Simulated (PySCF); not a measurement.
The calculation's input:

```
{"job": {"kind": "nmr", "xc": "PBE0", "basis": "pcSseg-1", "pop": false}, "charge": 0, "multiplicity": 1}
C     -3.411249    -0.298911    -0.630557
C     -2.317960     0.312034    -0.183533
C     -0.995311    -0.255794    -0.262146
C      0.094362     0.370054     0.190090
O      1.325907    -0.183551     0.105084
B      2.465126     0.393297     0.536962
N      3.724231    -0.329368     0.376801
H     -3.365470    -1.274213    -1.086204
H     -4.385759     0.151268    -0.557624
H     -2.388522     1.291830     0.270567
H     -0.897110    -1.234232    -0.710768
H      0.045285     1.354315     0.648204
H      2.454033     1.464657     1.037390
H      3.929077    -0.540961    -0.591980
H      3.723358    -1.220424     0.857715
```

Launched as:

```sh
OMP_NUM_THREADS=1 python ens_run.py task.json out
```

Geometry: GFN2-xTB.

Computed with PySCF, PBE0/pcSseg-1, SCF density, gas phase, non-relativistic.

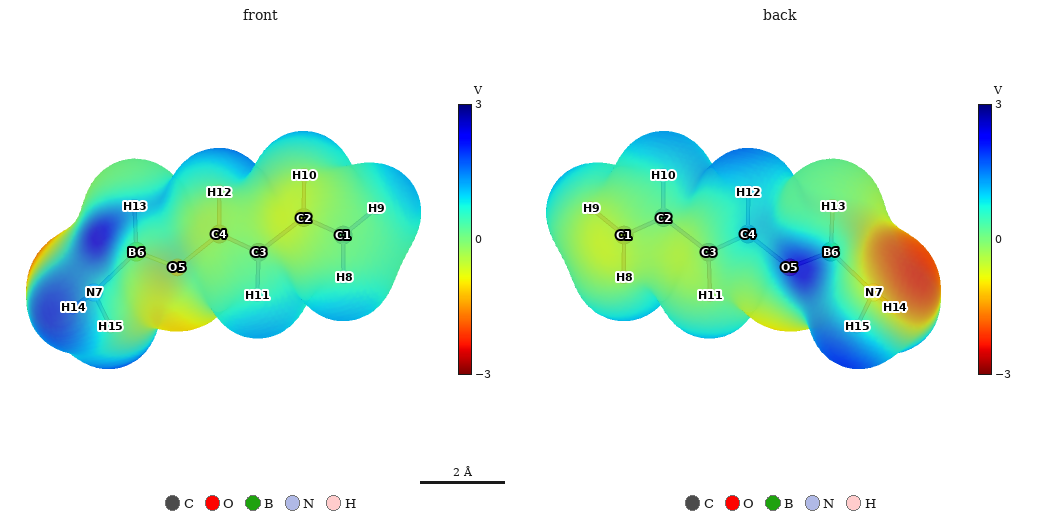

C₄H₈BNO. The molecular electrostatic potential painted on the density surface at 0.004 e/bohr³, seen from the front and from behind; the colour scale runs from red (negative) to blue (positive).

Describe the electrostatic potential map.

The most negative region (about −2.2 V) lies over N7, the most positive (about +2.2 V) over B6. N7 is a likely acceptor of a hydrogen bond.

Cost: the PBE0/pcSseg-1 NMR shielding run behind this (15 atoms in its input) took 30 s of wall time on one thread of Intel Xeon Platinum 8259CL, with a peak memory of 0.75 GiB. The host was shared, so the time is rough.
